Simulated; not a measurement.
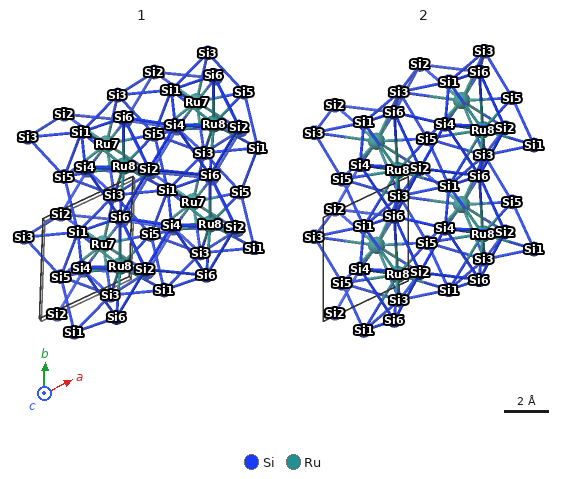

Two geometries of crystalline Si$_{3}$Ru (a generated structure, set up in P1) (coarse preliminary run), drawn at one scale. One is the start of a relaxation, the other its converged end. A ball-and-stick model of the cell of the calculation, repeated 2 × 2 × 1 with one cell outlined, seen along the c axis.

Level of theory: DFT PBE, scalar-relativistic, plane waves, PAW. Settings: plane-wave cutoff 420 eV; k-point mesh 4 × 4 × 4; occupations gaussian; smearing width 0.1 eV; no spin polarisation; cell and atoms relaxed; force threshold 0.04 eV/Å; at most 70 steps.

Question: Which one is relaxed?

Answer: Structure 1 is the relaxed one. After 11 accepted moves (16 points after the start) the energy has fallen by 51.1 meV per atom. The largest force component goes from 0.24 to 0.03 eV/Å. The pressure goes from 0.14 to 0.09 GPa. The line search rejected the trial steps at points 6, 11, 13, 14 of the run. At 1 point the geometry stayed and the basis and grid were re-selected for the new cell (energy shift of 0.1 meV per atom at most each time). Si3 moves most relative to the cell: 0.50 Å roughly along [−2 1 1]. By element the largest moves are Si 0.50 Å, Ru 0.28 Å. The drawn cell changes at constant volume: a 4.321 → 4.551 Å (+5.3 %), b 4.788 → 4.621 Å (−3.5 %), c 6.187 → 6.204 Å (+0.3 %), α 83.9° → 81.3°, β 86.8° → 87.4°, γ 64.3° → 62.7°. Among the contacts that change: Si3–Ru7 2.919 → 3.741 Å, Si1–Ru8 3.058 → 3.828 Å, Si1–Si5 3.180 → 2.503 Å, Si3–Si6 2.854 → 3.509 Å. Among the angles between lasting bonds that change: Si3–Si2–Ru7 67.6° → 90.3°, Si3–Si5–Ru7 72.2° → 94.5°, Si1–Si5–Ru7 117.7° → 98.4°. The space group stays P1 (No. 1). The run took 3.7 min on 1 thread of Intel(R) Xeon(R) Platinum 8259CL CPU @ 2.50GHz (Skylake/Cascade Lake) (shared host), peak memory 0.48 GiB.
